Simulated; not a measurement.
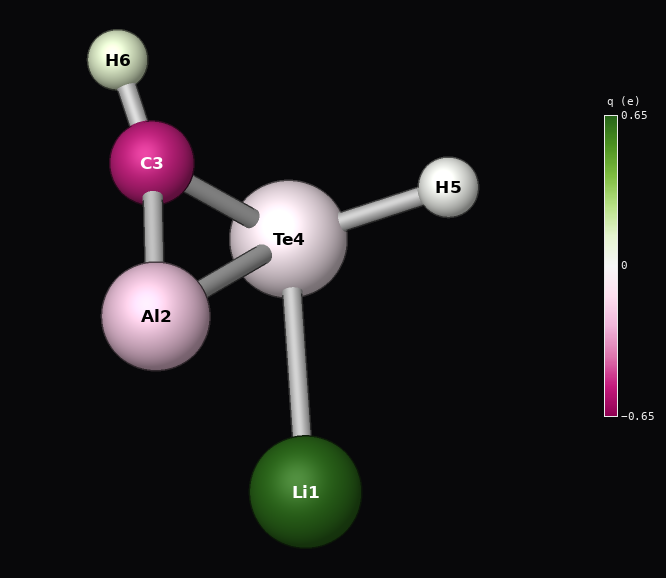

Atoms are coloured by their Mulliken charges. The computed structure is the end point of a PBE0-D4/def2-TZVP optimisation. No frequency run is at hand to confirm it as a minimum. Method: RKS PBE0-D4/def2-TZVP, core potentials on Te.

Give the Mulliken charges atom by atom.

```csv
atom,value (e)
Li1,0.63
Al2,−0.20
C3,−0.51
Te4,−0.07
H5,0.02
H6,0.13
```

Mulliken values depend strongly on the basis set and can even reverse the polarity of a bond.

Timing: the PBE0-D4/def2-TZVP run behind this (6 atoms in its input) took 60 s (wall time) on 2 threads of Arm Neoverse N1. The host was shared, so the time is rough. The program was a development build.
